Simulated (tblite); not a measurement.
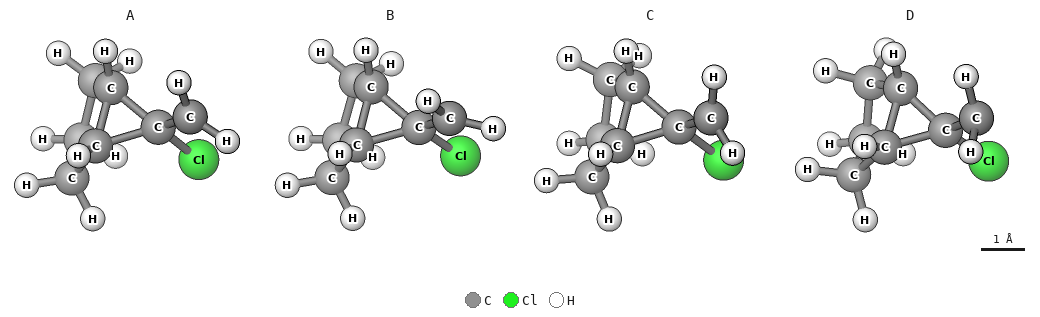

4 geometries from one relaxation of C7H10Cl (multiplicity 2), in shuffled order. Style: ball-and-stick. Shown from a free direction.

Computed with GFN2-xTB geometry optimisation, gas phase (tblite 0.8.0). 

**Order the frames from highest to lowest energy.**

D, C, A, B. They are steps 0, 18, 36, 93, at +1.049 eV, +0.188 eV, +0.055 eV relative to the last. The energy falls by 1.049 eV in 93 geometry steps. An H atom moves most after the best rigid fit: 1.30 Å. Largest moves by element: H 1.30 Å, Cl 0.24 Å, C 0.24 Å. Among the contacts that change: C–C 1.515 → 1.427 Å, C–C 1.490 → 1.535 Å, C–H 1.108 → 1.070 Å, C–H 1.127 → 1.092 Å. Bond angles that change, for instance: C–C–H 111.3° → 122.5°, H–C–H 110.3° → 119.2°, C–C–C 99.0° → 107.3°.

Time and hardware: the GFN2-xTB geometry optimisation behind this (18 atoms in its input) took 0.69 s (wall time) on one thread of Arm Neoverse V1, with a peak memory of 0.18 GiB. The host was shared with other jobs.
